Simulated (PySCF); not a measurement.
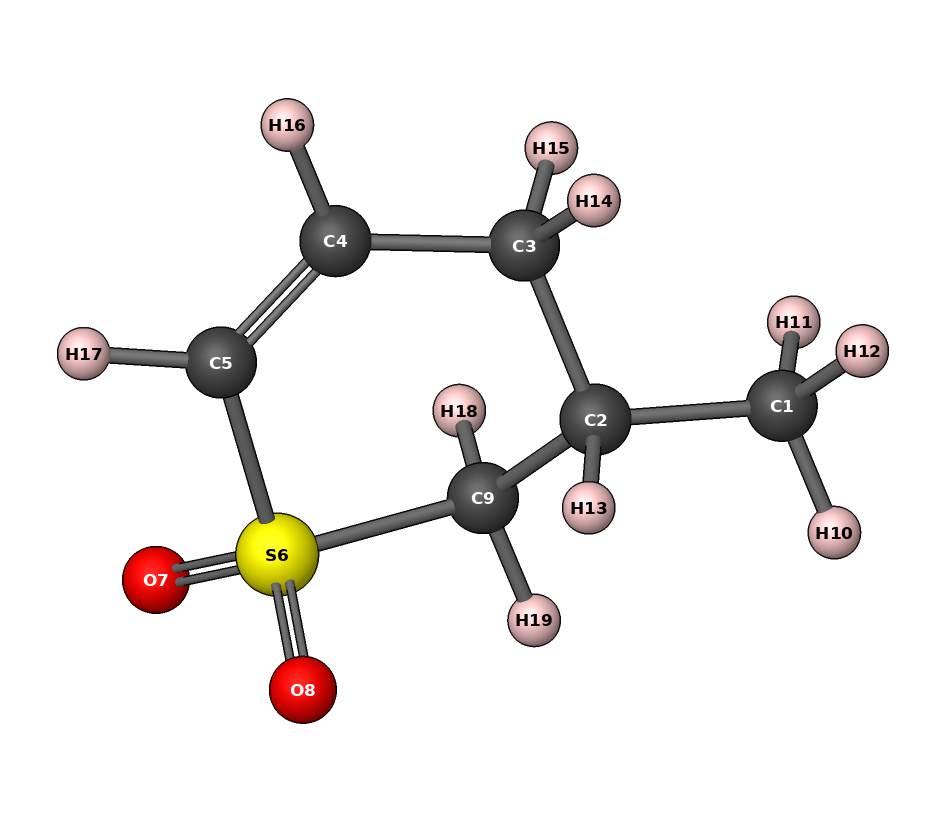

The questions are on isotropic NMR shieldings of the C atoms. Computed geometry: PBE0-D3(BJ)/def2-SVP optimisation. No frequency run is at hand to confirm it as a minimum. Level of theory: GIAO PBE0/pcSseg-1 NMR shielding, non-relativistic, IEF-PCM cyclohexane (PySCF 2.14.0).

Give the isotropic NMR shieldings of the C atoms atom by atom.

```csv
atom,σ (ppm)
C1,162.0
C2,156.2
C3,148.3
C4,40.0
C5,44.3
C9,122.7
```

The PBE0/pcSseg-1 NMR shielding run behind this (19 atoms in its input) needed 58 s on one thread (processor not recorded).
